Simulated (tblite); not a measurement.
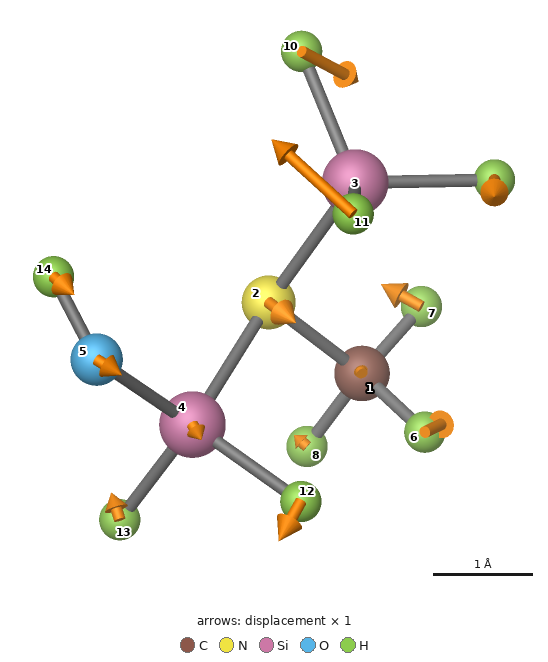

This is a relaxation of CH$_{9}$NOSi$_{2}$. The starting structure is drawn; orange arrows show the displacements, at their true length. The two geometries are superimposed by the best rigid fit.

A ball-and-stick model, seen from a free direction.

Computed with tblite, GFN2-xTB geometry optimisation, gas phase. 

### What happened in the run?

An H atom moves most after the best rigid fit: 1.17 Å. By element the largest moves are H 1.17 Å, N 0.46 Å, O 0.32 Å, Si 0.21 Å, C 0.11 Å. Some distances before and after: O–Si 1.695 → 1.619 Å, N–Si 1.795 → 1.739 Å, N–Si 1.779 → 1.734 Å, C–H 1.116 → 1.094 Å. Among the angles between lasting bonds that change: Si–N–Si 111.9° → 126.0°, C–N–Si 105.8° → 115.7°, O–Si–H 110.3° → 101.4°. The energy falls by 16.9 kcal/mol in 152 geometry steps. The run took 0.66 s on 1 thread of Arm Neoverse V2, with other jobs on the host.
